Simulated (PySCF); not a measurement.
# Run report: GaH3Cl (charge −1), geometry relaxation

The run: geometry relaxation of GaH3Cl, charge −1. Method and program: SVWN5/SBKJC, RKS, core potentials sbkjc, SMD solvent acetonitrile (PySCF 2.14.0).

The atoms were displaced at random from an optimised geometry. Figures and captions count atoms from 1; the log counts them from 0 in places.

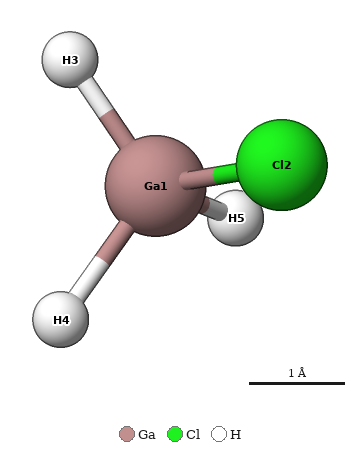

Figure 1. The input geometry (ball-and-stick view, seen at a tilt; atoms are numbered from 1 in the order of the input). Sticks mark near contacts.

### Input file (job.py)
```python
from pyscf import gto, dft, solvent
from pyscf.geomopt.geometric_solver import kernel as optimise

mol = gto.Mole()
mol.atom = '''
Ga     0.053773    -0.066087    -0.136334
Cl    -0.009199    -0.074337     2.015990
H      1.593343     0.007535    -0.601715
H     -0.820537     1.384450    -0.628734
H     -0.724273    -1.232883    -0.583914
'''
mol.verbose = 3
mol.ecp = {'Ga': 'sbkjc', 'Cl': 'sbkjc'}
mol.max_memory = 1860
mol.basis = 'sbkjc'
mol.charge = -1
mol.build()

mf = dft.RKS(mol, xc='svwn')
mf = mf.SMD()
mf.with_solvent.solvent = 'acetonitrile'
converged, mol_eq = optimise(mf, maxsteps=100)
print('converged:', converged)
print(mol_eq.tostring())

mf.reset(mol_eq)
mol = mol_eq
mf.kernel()
e_final = mf.e_tot
print('Final energy', e_final)
```

Hardware: 1 thread of Intel Xeon @ 2.50GHz (Skylake/Cascade Lake), 189 GiB of memory available, shared host.

Run as:
```bash
OMP_NUM_THREADS=1 python job.py
```

### Log
```
#|     Arguments passed to driver run_optimizer():      |#
customengine              <pyscf.geomopt.geometric_solver.PySCFEngine object>
maxiter                   100
----------------------------------------------------------
Custom engine selected.
Bonds will be generated from interatomic distances less than 1.20 times sum of covalent radii
15 internal coordinates being used (instead of 15 Cartesians)
Internal coordinate system (atoms numbered from 1):
Distance 1-2
Distance 1-3
Distance 1-4
Distance 1-5
Angle 2-1-3
Angle 2-1-4
Angle 2-1-5
Angle 3-1-4
Angle 3-1-5
Angle 4-1-5
Translation-X 1-5
Translation-Y 1-5
Translation-Z 1-5
Rotation-A 1-5
Rotation-B 1-5
Rotation-C 1-5
<class 'geometric.internal.Distance'> : 4
<class 'geometric.internal.Angle'> : 6
<class 'geometric.internal.TranslationX'> : 1
<class 'geometric.internal.TranslationY'> : 1
<class 'geometric.internal.TranslationZ'> : 1
<class 'geometric.internal.RotationA'> : 1
<class 'geometric.internal.RotationB'> : 1
<class 'geometric.internal.RotationC'> : 1
> ===== Optimization Info: ====
> Job type: Energy minimization
> Maximum number of optimization cycles: 100
> Initial / maximum trust radius (Angstrom): 0.100 / 0.300
> Convergence Criteria:
> Will converge when all 5 criteria are reached:
>  |Delta-E| < 1.00e-06
>  RMS-Grad  < 3.00e-04
>  Max-Grad  < 4.50e-04
>  RMS-Disp  < 1.20e-03
>  Max-Disp  < 1.80e-03
> === End Optimization Info ===

Geometry optimization cycle 1
Cartesian coordinates (Angstrom)
 Atom        New coordinates             dX        dY        dZ
  Ga   0.053773  -0.066087  -0.136334    0.000000  0.000000  0.000000
  Cl  -0.009199  -0.074337   2.015990    0.000000  0.000000  0.000000
   H   1.593343   0.007535  -0.601715   -0.000000  0.000000  0.000000
   H  -0.820537   1.384450  -0.628734    0.000000  0.000000  0.000000
   H  -0.724273  -1.232883  -0.583914    0.000000  0.000000  0.000000

WARN: Mole.unit (angstrom) is changed to Bohr

converged SCF energy = -274.674841145531
--------------- SMDRKS_Scanner (+SMD) gradients ---------------
         x                y                z
0 Ga    -0.0078228892    -0.0478980042     0.0348402719
1 Cl    -0.0001754277    -0.0003999747    -0.0361450439
2 H     0.0057340850    -0.0001196313    -0.0023450920
3 H    -0.0143473082     0.0198886700    -0.0073212303
4 H     0.0166187137     0.0285280891     0.0109698546
----------------------------------------------
cycle 1: E = -274.674841146  dE = -274.675  norm(grad) = 0.0823388
Step    0 : Gradient = 3.682e-02/5.974e-02 (rms/max) Energy = -274.6748411455
Hessian Eigenvalues: 5.00000e-02 5.00000e-02 5.00000e-02 ... 1.60000e-01 1.81505e-01 2.16401e-01

Geometry optimization cycle 2
Cartesian coordinates (Angstrom)
 Atom        New coordinates             dX        dY        dZ
  Ga   0.038993  -0.028830  -0.159755   -0.014780  0.037257 -0.023421
  Cl   0.002046  -0.036247   2.081519    0.011245  0.038090  0.065529
   H   1.557973   0.053643  -0.603627   -0.035370  0.046108 -0.001912
   H  -0.737132   1.316611  -0.602370    0.083405 -0.067839  0.026364
   H  -0.769153  -1.286453  -0.650407   -0.044880 -0.053570 -0.066493
converged SCF energy = -274.687134530381
--------------- SMDRKS_Scanner (+SMD) gradients ---------------
         x                y                z
0 Ga     0.0029512875    -0.0098642736     0.0178158448
1 Cl    -0.0001309052     0.0006932392    -0.0128409639
2 H    -0.0003292314     0.0020711140    -0.0014726053
3 H    -0.0021750236     0.0033253158    -0.0027076521
4 H    -0.0003086284     0.0037738048    -0.0008004467
----------------------------------------------
cycle 2: E = -274.68713453  dE = -0.0122934  norm(grad) = 0.0251688
Step    1 : Displace = 8.120e-02/1.106e-01 (rms/max) Trust = 1.000e-01 (=) Grad = 1.126e-02/2.058e-02 (rms/max) E (change) = -274.6871345304 (-1.229e-02) Quality = 1.202
Hessian Eigenvalues: 4.99997e-02 5.00000e-02 5.00000e-02 ... 1.60818e-01 1.88761e-01 2.02738e-01

Geometry optimization cycle 3
Cartesian coordinates (Angstrom)
 Atom        New coordinates             dX        dY        dZ
  Ga   0.025609  -0.002465  -0.189732   -0.013384  0.026365 -0.029977
  Cl   0.005246  -0.036942   2.095737    0.003200 -0.000695  0.014219
   H   1.553760   0.044936  -0.596834   -0.004214 -0.008706  0.006793
   H  -0.730110   1.316723  -0.595016    0.007021  0.000112  0.007354
   H  -0.762294  -1.303474  -0.648408    0.006859 -0.017020  0.001999
converged SCF energy = -274.688495062987
--------------- SMDRKS_Scanner (+SMD) gradients ---------------
         x                y                z
0 Ga     0.0001836931     0.0014836553     0.0077912575
1 Cl     0.0000465433     0.0003017857    -0.0054946302
2 H    -0.0007042287     0.0014095778    -0.0007051582
3 H     0.0019760620    -0.0031967715    -0.0002909897
4 H    -0.0014976155     0.0000053219    -0.0013072373
----------------------------------------------
cycle 3: E = -274.688495063  dE = -0.00136053  norm(grad) = 0.0106941
Step    2 : Displace = 2.267e-02/4.216e-02 (rms/max) Trust = 1.414e-01 (+) Grad = 4.783e-03/7.933e-03 (rms/max) E (change) = -274.6884950630 (-1.361e-03) Quality = 1.249
Hessian Eigenvalues: 4.99926e-02 5.00000e-02 5.00000e-02 ... 1.61222e-01 1.88567e-01 2.00500e-01

Geometry optimization cycle 4
Cartesian coordinates (Angstrom)
 Atom        New coordinates             dX        dY        dZ
  Ga   0.019760   0.009803  -0.215114   -0.005849  0.012268 -0.025382
  Cl   0.006974  -0.041130   2.103002    0.001728 -0.004188  0.007265
   H   1.557828   0.025363  -0.589278    0.004068 -0.019574  0.007557
   H  -0.745344   1.344339  -0.594016   -0.015234  0.027617  0.001000
   H  -0.747470  -1.319832  -0.638268    0.014824 -0.016359  0.010140
converged SCF energy = -274.688937671104
--------------- SMDRKS_Scanner (+SMD) gradients ---------------
         x                y                z
0 Ga     0.0009150365     0.0014576266     0.0025751507
1 Cl     0.0001791650    -0.0001411314    -0.0012167768
2 H    -0.0000717280     0.0002504521    -0.0000835737
3 H     0.0000905460     0.0001589352    -0.0005410985
4 H    -0.0011114364    -0.0017204201    -0.0007403909
----------------------------------------------
cycle 4: E = -274.688937671  dE = -0.000442608  norm(grad) = 0.00403365
Step    3 : Displace = 2.425e-02/3.202e-02 (rms/max) Trust = 2.000e-01 (+) Grad = 1.804e-03/3.097e-03 (rms/max) E (change) = -274.6889376711 (-4.426e-04) Quality = 1.136
Hessian Eigenvalues: 4.99505e-02 5.00000e-02 5.00000e-02 ... 1.62256e-01 1.87059e-01 1.94361e-01

Geometry optimization cycle 5
Cartesian coordinates (Angstrom)
 Atom        New coordinates             dX        dY        dZ
  Ga   0.019179   0.010922  -0.223354   -0.000581  0.001119 -0.008240
  Cl   0.003631  -0.038468   2.103875   -0.003343  0.002662  0.000873
   H   1.559171   0.019427  -0.589999    0.001343 -0.005935 -0.000721
   H  -0.748353   1.345155  -0.588722   -0.003009  0.000815  0.005294
   H  -0.742047  -1.318861  -0.634979    0.005423  0.000971  0.003290
converged SCF energy = -274.688980701076
--------------- SMDRKS_Scanner (+SMD) gradients ---------------
         x                y                z
0 Ga     0.0001188677     0.0010279069     0.0005873466
1 Cl     0.0000846283    -0.0001304589    -0.0002793400
2 H     0.0000465346    -0.0000318520     0.0000125130
3 H     0.0001073294    -0.0001064819    -0.0001211074
4 H    -0.0003560291    -0.0007538950    -0.0002060036
----------------------------------------------
cycle 5: E = -274.688980701  dE = -4.303e-05  norm(grad) = 0.00151536
Step    4 : Displace = 6.351e-03/8.460e-03 (rms/max) Trust = 2.828e-01 (+) Grad = 6.777e-04/1.190e-03 (rms/max) E (change) = -274.6889807011 (-4.303e-05) Quality = 1.241
Hessian Eigenvalues: 4.96251e-02 4.99990e-02 5.00000e-02 ... 1.60720e-01 1.71188e-01 1.93277e-01

Geometry optimization cycle 6
Cartesian coordinates (Angstrom)
 Atom        New coordinates             dX        dY        dZ
  Ga   0.019778   0.009231  -0.225197    0.000599 -0.001691 -0.001843
  Cl   0.001631  -0.035804   2.104362   -0.001999  0.002663  0.000488
   H   1.559693   0.017732  -0.591030    0.000522 -0.001695 -0.001031
   H  -0.749204   1.344327  -0.586396   -0.000851 -0.000828  0.002327
   H  -0.740432  -1.317706  -0.634413    0.001615  0.001155  0.000566
converged SCF energy = -274.688986222537
--------------- SMDRKS_Scanner (+SMD) gradients ---------------
         x                y                z
0 Ga    -0.0000491879     0.0002225909     0.0000495364
1 Cl     0.0000193891    -0.0000582552    -0.0000437449
2 H     0.0000162438    -0.0000729066     0.0000030085
3 H    -0.0000071769    -0.0000119023    -0.0000116048
4 H     0.0000222273    -0.0000746783    -0.0000038411
----------------------------------------------
cycle 6: E = -274.688986223  dE = -5.52146e-06  norm(grad) = 0.000268524
Step    5 : Displace = 2.482e-03/3.140e-03 (rms/max) Trust = 3.000e-01 (+) Grad = 1.201e-04/2.333e-04 (rms/max) E (change) = -274.6889862225 (-5.521e-06) Quality = 1.127
Hessian Eigenvalues: 4.84314e-02 4.99965e-02 5.00000e-02 ... 1.61282e-01 1.74672e-01 1.98865e-01

Geometry optimization cycle 7
Cartesian coordinates (Angstrom)
 Atom        New coordinates             dX        dY        dZ
  Ga   0.020062   0.008253  -0.225153    0.000285 -0.000978  0.000044
  Cl   0.001096  -0.034436   2.104543   -0.000535  0.001368  0.000180
   H   1.559861   0.017902  -0.591163    0.000168  0.000170 -0.000133
   H  -0.748935   1.343556  -0.586139    0.000268 -0.000771  0.000257
   H  -0.740712  -1.317808  -0.634335   -0.000281 -0.000102  0.000078
converged SCF energy = -274.688986637058
--------------- SMDRKS_Scanner (+SMD) gradients ---------------
         x                y                z
0 Ga    -0.0000402894     0.0000406595     0.0000166299
1 Cl     0.0000041632    -0.0000236884    -0.0000289219
2 H     0.0000060922    -0.0000377920    -0.0000078969
3 H    -0.0000109647    -0.0000019440     0.0000111821
4 H     0.0000425838     0.0000274325     0.0000022898
----------------------------------------------
cycle 7: E = -274.688986637  dE = -4.14521e-07  norm(grad) = 9.65186e-05
```

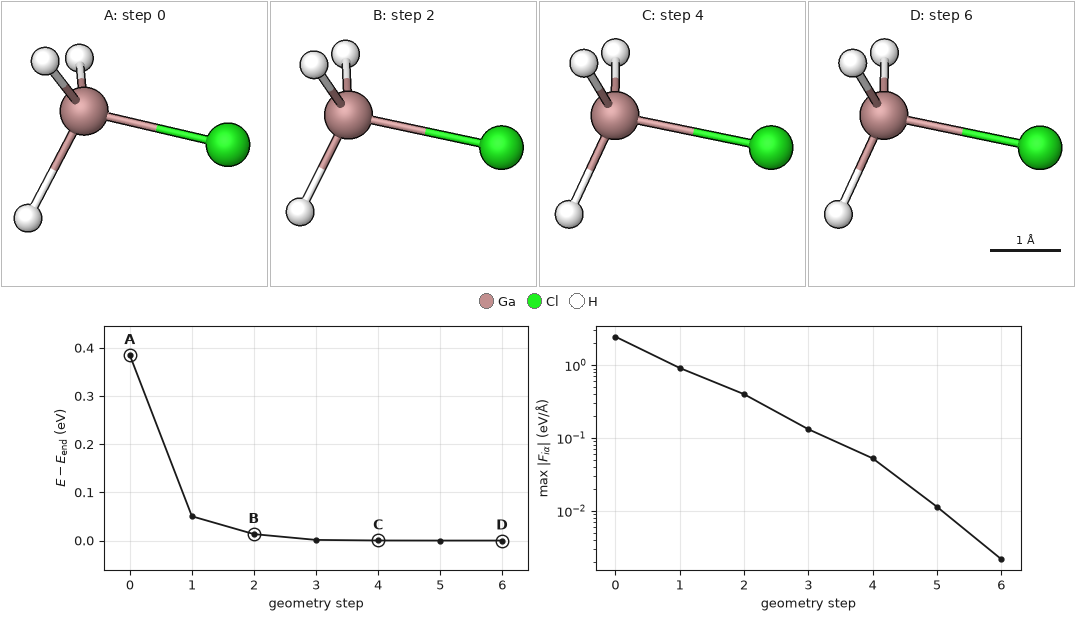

Figure 2. Frames of the relaxation (ball-and-stick view, seen at a tilt) above the curves, on which the letters mark them (steps are counted from 0).

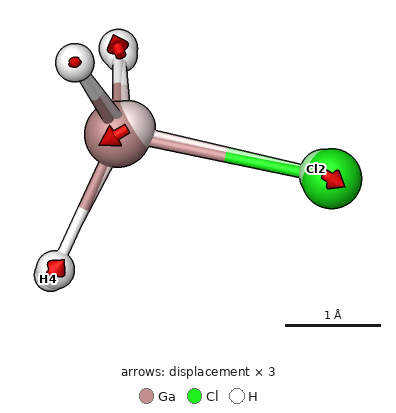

Figure 3. Start (faint) and end (solid) with the displacements as red arrows, magnified 3 times (ball-and-stick view, seen at a tilt). The two geometries are laid on each other by the best rigid fit. The largest move after the best rigid fit is that of Ga1, 0.12 Å. Largest moves by element: Ga 0.12 Å, H 0.10 Å, Cl 0.10 Å. Among the contacts that change: Ga1–H4 1.764 → 1.583 Å, Ga1–Cl2 2.153 → 2.330 Å, Ga1–H5 1.472 → 1.583 Å, Ga1–H3 1.610 → 1.583 Å. Among the angles that change: H4–Ga1–H5 107.8° → 114.5°, Cl2–Ga1–H3 108.5° → 103.8°, H3–Ga1–H4 110.8° → 114.5°. Over 6 geometry steps the energy falls by 0.385 eV. Largest force component: 2.5 eV/Å at the start, 0.0022 eV/Å at the end. (Atoms are counted from 1 in the order of the input.)

```
Step    6 : Displace = 7.504e-04/9.043e-04 (rms/max) Trust = 3.000e-01 (=) Grad = 4.316e-05/5.961e-05 (rms/max) E (change) = -274.6889866371 (-4.145e-07) Quality = 1.321
Hessian Eigenvalues: 4.84314e-02 4.99965e-02 5.00000e-02 ... 1.61282e-01 1.74672e-01 1.98865e-01
Converged! =D

converged: True
Ga          0.02006228        0.00825293       -0.22515272
Cl          0.00109644       -0.03443648        2.10454251
H           1.55986112        0.01790233       -0.59116288
H          -0.74893523        1.34355598       -0.58613851
H          -0.74071234       -1.31780807       -0.63433510
converged SCF energy = -274.688986637063
Final energy -274.68898663706267
```

### Trajectory as extended XYZ (Å, eV, eV/Å), 7 frames, from step=0 to step=6
```
5
Properties=species:S:1:pos:R:3:forces:R:3 step=0 energy=-7474.28319
Ga    0.0538   -0.0661   -0.1363    0.4023   2.4630  -1.7916
Cl   -0.0092   -0.0743    2.0160    0.0090   0.0206   1.8587
H     1.5933    0.0075   -0.6017   -0.2949   0.0062   0.1206
H    -0.8205    1.3844   -0.6287    0.7378  -1.0227   0.3765
H    -0.7243   -1.2329   -0.5839   -0.8546  -1.4670  -0.5641
5
Properties=species:S:1:pos:R:3:forces:R:3 step=1 energy=-7474.61771
Ga    0.0390   -0.0288   -0.1598   -0.1518   0.5072  -0.9161
Cl    0.0020   -0.0362    2.0815    0.0067  -0.0356   0.6603
H     1.5580    0.0536   -0.6036    0.0169  -0.1065   0.0757
H    -0.7371    1.3166   -0.6024    0.1118  -0.1710   0.1392
H    -0.7692   -1.2865   -0.6504    0.0159  -0.1941   0.0412
5
Properties=species:S:1:pos:R:3:forces:R:3 step=2 energy=-7474.65474
Ga    0.0256   -0.0025   -0.1897   -0.0094  -0.0763  -0.4006
Cl    0.0052   -0.0369    2.0957   -0.0024  -0.0155   0.2825
H     1.5538    0.0449   -0.5968    0.0362  -0.0725   0.0363
H    -0.7301    1.3167   -0.5950   -0.1016   0.1644   0.0150
H    -0.7623   -1.3035   -0.6484    0.0770  -0.0003   0.0672
5
Properties=species:S:1:pos:R:3:forces:R:3 step=3 energy=-7474.66678
Ga    0.0198    0.0098   -0.2151   -0.0471  -0.0750  -0.1324
Cl    0.0070   -0.0411    2.1030   -0.0092   0.0073   0.0626
H     1.5578    0.0254   -0.5893    0.0037  -0.0129   0.0043
H    -0.7453    1.3443   -0.5940   -0.0047  -0.0082   0.0278
H    -0.7475   -1.3198   -0.6383    0.0572   0.0885   0.0381
5
Properties=species:S:1:pos:R:3:forces:R:3 step=4 energy=-7474.66795
Ga    0.0192    0.0109   -0.2234   -0.0061  -0.0529  -0.0302
Cl    0.0036   -0.0385    2.1039   -0.0044   0.0067   0.0144
H     1.5592    0.0194   -0.5900   -0.0024   0.0016  -0.0006
H    -0.7484    1.3452   -0.5887   -0.0055   0.0055   0.0062
H    -0.7420   -1.3189   -0.6350    0.0183   0.0388   0.0106
5
Properties=species:S:1:pos:R:3:forces:R:3 step=5 energy=-7474.66810
Ga    0.0198    0.0092   -0.2252    0.0025  -0.0114  -0.0025
Cl    0.0016   -0.0358    2.1044   -0.0010   0.0030   0.0022
H     1.5597    0.0177   -0.5910   -0.0008   0.0037  -0.0002
H    -0.7492    1.3443   -0.5864    0.0004   0.0006   0.0006
H    -0.7404   -1.3177   -0.6344   -0.0011   0.0038   0.0002
5
Properties=species:S:1:pos:R:3:forces:R:3 step=6 energy=-7474.66811
Ga    0.0201    0.0083   -0.2252    0.0021  -0.0021  -0.0009
Cl    0.0011   -0.0344    2.1045   -0.0002   0.0012   0.0015
H     1.5599    0.0179   -0.5912   -0.0003   0.0019   0.0004
H    -0.7489    1.3436   -0.5861    0.0006   0.0001  -0.0006
H    -0.7407   -1.3178   -0.6343   -0.0022  -0.0014  -0.0001
```

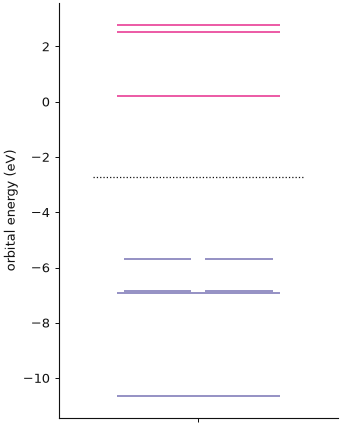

Figure 4. Orbital energies near the frontier; the dotted line parts filled from empty levels, and levels within 0.02 eV of each other stand side by side. Highest filled −5.68 eV, lowest empty 0.21 eV, 5.89 eV apart.

### Summary

```tsv
quantity	value
outcome	converged
total energy	−274.688987 hartree
solvation energy	−0.084513 hartree
basis functions	45
HOMO	−5.68 eV
LUMO	0.21 eV
wall time	3.5 min
peak memory	1 GiB
```

The record of the run, not the program, notes: dipole of an ion depends on the origin.
